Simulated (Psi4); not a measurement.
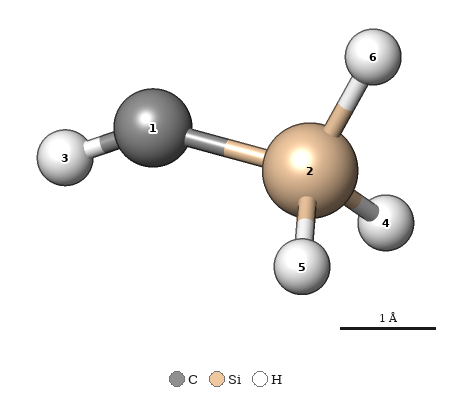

Fig. 1: The starting structure (ball-and-stick view, seen at a tilt; atoms are numbered from 1 in the order of the input).

CH$_{4}$Si: molecular dynamics (part 1 of 2)

The run: molecular dynamics of CH$_{4}$Si, multiplicity 3, SMILES [CH][SiH3]. Method and program: B3LYP/6-31G, UKS (Psi4 1.11).

The geometry comes from this level: GFN2-xTB.

Input file (ch4si_ase.py):
```python
import numpy as np
from ase.calculators.psi4 import Psi4
from ase.io import read
from ase import units
from ase.md.velocitydistribution import MaxwellBoltzmannDistribution, Stationary
from ase.md.verlet import VelocityVerlet

atoms = read('ch4si.xyz')
calc = Psi4(atoms=atoms, method='b3lyp', basis='6-31G', memory='1600MB', num_threads=1, charge=0, multiplicity=3, label='psi4-calc', reference='uks')
atoms.calc = calc

MaxwellBoltzmannDistribution(atoms, temperature_K=100.0, rng=np.random.default_rng(521))
Stationary(atoms)
dyn = VelocityVerlet(atoms, 0.5 * units.fs)
def show():
    ep, ek = atoms.get_potential_energy(), atoms.get_kinetic_energy()
    print(f'step {dyn.nsteps:3d}  Epot {ep:14.6f}  Ekin {ek:9.6f}  Etot {ep + ek:14.6f} eV  T {atoms.get_temperature():7.1f} K')
dyn.attach(show)
dyn.run(15)
```

File ch4si.xyz:
```
6
CH4Si
C      0.667310    -0.852170     0.734600
Si    -0.258900     0.404300    -0.178590
H      1.137890    -1.813490     0.730980
H     -1.544120    -0.143200    -0.644620
H      0.511450     0.860970    -1.347520
H     -0.513620     1.543590     0.705170
```

Run on 1 thread of Intel Xeon (Granite Rapids), 128 GiB of memory available, shared host.

Launched with:
```bash
python ch4si_ase.py
```

The program's output:
```
gradient() will perform analytic gradient computation.

   => Loading Basis Set <=

    Name: 6-31G
    Role: ORBITAL
    Keyword: BASIS

         ---------------------------------------------------------
                                   SCF
                              UKS Reference
                        1 Threads,   1525 MiB Core
         ---------------------------------------------------------

  ==> Geometry <==

    Molecular point group: c1
    Full point group: C1

    Geometry (in Angstrom), charge = 0, multiplicity = 3:

       Center              X                  Y                   Z               Mass
    ------------   -----------------  -----------------  -----------------  -----------------
         C            0.670572161480    -0.893984582488     0.629521349958    12.000000000000
         SI          -0.265665482784     0.368339612663    -0.241502934218    27.976926534650
         H            1.180757659091    -1.848647949664     0.704877940016     1.007825032230
         H           -1.635311006413    -0.167091831887    -0.721421431775     1.007825032230
         H            0.476840792657     0.907316285416    -1.487520880099     1.007825032230
         H           -0.631879610128     1.527945430058     0.712511944125     1.007825032230

  Running in c1 symmetry.

  Rotational constants: A =      2.61674  B =      0.43333  C =      0.42949 [cm^-1]
  Rotational constants: A =  78448.01989  B =  12990.82181  C =  12875.71059 [MHz]
  Nuclear repulsion =   49.181181958195602

  Charge       = 0
  Multiplicity = 3
  Electrons    = 24
  Nalpha       = 13
  Nbeta        = 11

  ==> Algorithm <==

  SCF Algorithm Type is DF.
  DIIS enabled.
  MOM disabled.
  Fractional occupation disabled.
  Guess Type is SAD.
  Energy threshold   = 1.00e-08
  Density threshold  = 1.00e-08
  Integral threshold = 1.00e-12

  ==> Primary Basis <==

  Basis Set: 6-31G
    Blend: 6-31G
    Number of shells: 20
    Number of basis functions: 30
    Number of Cartesian functions: 30
    Spherical Harmonics?: false
    Max angular momentum: 1

  ==> DFT Potential <==

   => LibXC <=

    Version 7.1.2

   => Composite Functional: B3LYP <=

    B3LYP Hyb-GGA Exchange-Correlation Functional

    Deriv               =              1
    GGA                 =           TRUE
    Meta                =          FALSE

    Exchange Hybrid     =           TRUE
    MP2 Hybrid          =          FALSE

   => Exchange Functionals <=

    0.0800   Slater exchange
    0.7200         Becke 88

   => Exact (HF) Exchange <=

    0.2000               HF

   => Correlation Functionals <=

    0.1900   Vosko, Wilk & Nusair (VWN5_RPA)
    0.8100   Lee, Yang & Parr

   => LibXC Density Thresholds  <==

    XC_HYB_GGA_XC_B3LYP:  1.00E-15

   => Molecular Quadrature <=

    Radial Scheme          =       TREUTLER
    Pruning Scheme         =           NONE
    Nuclear Scheme         =       TREUTLER

    Blocking Scheme        =         OCTREE
    BS radius alpha        =              1
    Pruning alpha          =              1
    Radial Points          =             75
    Spherical Points       =            302
    Total Points           =         131000
    Total Blocks           =           1033
    Max Points             =            256
    Max Functions          =             30
    Weights Tolerance      =       1.00E-15

   => Loading Basis Set <=

    Name: (6-31G AUX)
    Role: JKFIT
    Keyword: DF_BASIS_SCF

  ==> Integral Setup <==

  DFHelper Memory: AOs need 0.003 GiB; user supplied 1.016 GiB.
  SCF_SUBTYPE=INCORE selected. In-core MEM_DF algorithm will be used.
  Using in-core AOs.

  ==> MemDFJK: Density-Fitted J/K Matrices <==

    J tasked:                   Yes
    K tasked:                   Yes
    wK tasked:                   No
    Memory [MiB]:              1040
    Algorithm:                 Core
    Schwarz Cutoff:           1E-12
    Mask sparsity (%):       0.2222
    Fitting Condition:        1E-10

   => Auxiliary Basis Set <=

  Basis Set: (6-31G AUX)
    Blend: CC-PVDZ-JKFIT
    Number of shells: 96
    Number of basis functions: 311
    Number of Cartesian functions: 311
    Spherical Harmonics?: false
    Max angular momentum: 3

  Cached 100.0% of DFT collocation blocks in 0.102 [GiB].

  Minimum eigenvalue in the overlap matrix is 2.0941956951E-02.
  Reciprocal condition number of the overlap matrix is 5.5482196669E-03.
    Using symmetric orthogonalization.

  ==> Pre-Iterations <==

  SCF Guess: Superposition of Atomic Densities via on-the-fly atomic UHF (no occupation information).

   -------------------------
    Irrep   Nso     Nmo
   -------------------------
     A         30      30
   -------------------------
    Total      30      30
   -------------------------

  ==> Iterations <==

                           Total Energy        Delta E     RMS |[F,P]|

   @DF-UKS iter SAD:  -329.26030526971942   -3.29260e+02   0.00000e+00
   @DF-UKS iter   1:  -329.72566988711196   -4.65365e-01   1.19403e-02 DIIS/ADIIS
   @DF-UKS iter   2:  -329.70500979074501    2.06601e-02   1.30960e-02 DIIS/ADIIS
   @DF-UKS iter   3:  -329.81589299064763   -1.10883e-01   8.93571e-04 DIIS/ADIIS
   @DF-UKS iter   4:  -329.81657758040353   -6.84590e-04   4.08802e-04 DIIS/ADIIS
   @DF-UKS iter   5:  -329.81672168903384   -1.44109e-04   7.60526e-05 DIIS
   @DF-UKS iter   6:  -329.81672842575739   -6.73672e-06   1.98399e-05 DIIS
   @DF-UKS iter   7:  -329.81672889654908   -4.70792e-07   3.02743e-06 DIIS
   @DF-UKS iter   8:  -329.81672891143597   -1.48869e-08   8.44972e-07 DIIS
   @DF-UKS iter   9:  -329.81672891261076   -1.17478e-09   2.83397e-07 DIIS
   @DF-UKS iter  10:  -329.81672891274934   -1.38584e-10   8.20409e-08 DIIS
   @DF-UKS iter  11:  -329.81672891276207   -1.27329e-11   1.46990e-08 DIIS
   @DF-UKS iter  12:  -329.81672891276264   -5.68434e-13   2.89068e-09 DIIS
  Energy and wave function converged.

  ==> Post-Iterations <==

   Electrons on quadrature grid:
      Nalpha   =   13.0000009381 ; deviation = 9.381e-07
      Nbeta    =   10.9999988015 ; deviation = -1.198e-06
      Ntotal   =   23.9999997396 ; deviation = -2.604e-07

   @Spin Contamination Metric:   9.858870755E-03
   @S^2 Expected:                2.000000000E+00
   @S^2 Observed:                2.009858871E+00
   @S   Expected:                1.000000000E+00
   @S   Observed:                1.000000000E+00

    Orbital Energies [Eh]
    ---------------------

    Alpha Occupied:

       1A    -66.145215     2A    -10.219104     3A     -5.309901
       4A     -3.667859     5A     -3.667077     6A     -3.667033
       7A     -0.686587     8A     -0.538022     9A     -0.406218
      10A     -0.367115    11A     -0.359106    12A     -0.251720
      13A     -0.243622

    Alpha Virtual:

      14A      0.040467    15A      0.070926    16A      0.091419
      17A      0.094304    18A      0.154520    19A      0.209316
      20A      0.218949    21A      0.224369    22A      0.325138
      23A      0.567276    24A      0.575696    25A      0.743948
      26A      0.868437    27A      0.945288    28A      0.953175
      29A      0.960533    30A      0.995964

    Beta Occupied:

       1A    -66.145778     2A    -10.192773     3A     -5.310608
       4A     -3.668852     5A     -3.667872     6A     -3.667766
       7A     -0.619700     8A     -0.520750     9A     -0.382737
      10A     -0.353028    11A     -0.344540

    Beta Virtual:

      12A     -0.082730    13A     -0.078459    14A      0.051748
      15A      0.084778    16A      0.108302    17A      0.115007
      18A      0.164690    19A      0.214141    20A      0.219685
      21A      0.225564    22A      0.339492    23A      0.644112
      24A      0.652739    25A      0.767772    26A      0.883265
      27A      0.957034    28A      0.963913    29A      0.973786
      30A      1.036271

    Final Occupation by Irrep:
              A
    DOCC [    11 ]
    SOCC [     2 ]
    NA   [    13 ]
    NB   [    11 ]

  @DF-UKS Final Energy:  -329.81672891276264

   => Energetics <=

    Nuclear Repulsion Energy =             49.1811819581956016
    One-Electron Energy =                -551.6168112340861853
    Two-Electron Energy =                 194.9852948655090756
    DFT Exchange-Correlation Energy =     -22.3663945023811515
    Empirical Dispersion Energy =           0.0000000000000000
    VV10 Nonlocal Energy =                  0.0000000000000000
    Total Energy =                       -329.8167289127626418

  UHF NO Occupations:
  HONO-2 :   11  A 1.9970917
  HONO-1 :   12  A 1.0000000
  HONO-0 :   13  A 1.0000000
  LUNO+0 :   14  A 0.0029083
  LUNO+1 :   15  A 0.0007766
  LUNO+2 :   16  A 0.0006839
  LUNO+3 :   17  A 0.0004724

Computation Completed

Properties will be evaluated at   0.000000,   0.000000,   0.000000 [a0]

Properties computed using the SCF density matrix

 Multipole Moments:

 ------------------------------------------------------------------------------------
     Multipole            Electronic (a.u.)      Nuclear  (a.u.)        Total (a.u.)
 ------------------------------------------------------------------------------------

 L = 1.  Multiply by 2.5417464519 to convert [e a0] to [Debye]
 Dipole X            :          0.6973555           -0.5772659            0.1200896
 Dipole Y            :         -0.5907114            0.4013193           -0.1893921
 Dipole Z            :          0.6663172           -0.7473213           -0.0810041
 Magnitude           :                                                    0.2384377

 ------------------------------------------------------------------------------------

	total time  =          2 seconds =       0.03 minutes

         ------------------------------------------------------------
                                   SCF GRAD
         ------------------------------------------------------------

  ==> Geometry <==

    Molecular point group: c1
    Full point group: C1

    Geometry (in Angstrom), charge = 0, multiplicity = 3:
```

Cost: the Psi4 run behind this (6 atoms in its input) took 43 s (wall time) on one thread of Intel Xeon 6975P-C (Granite Rapids). The machine was shared with other jobs.
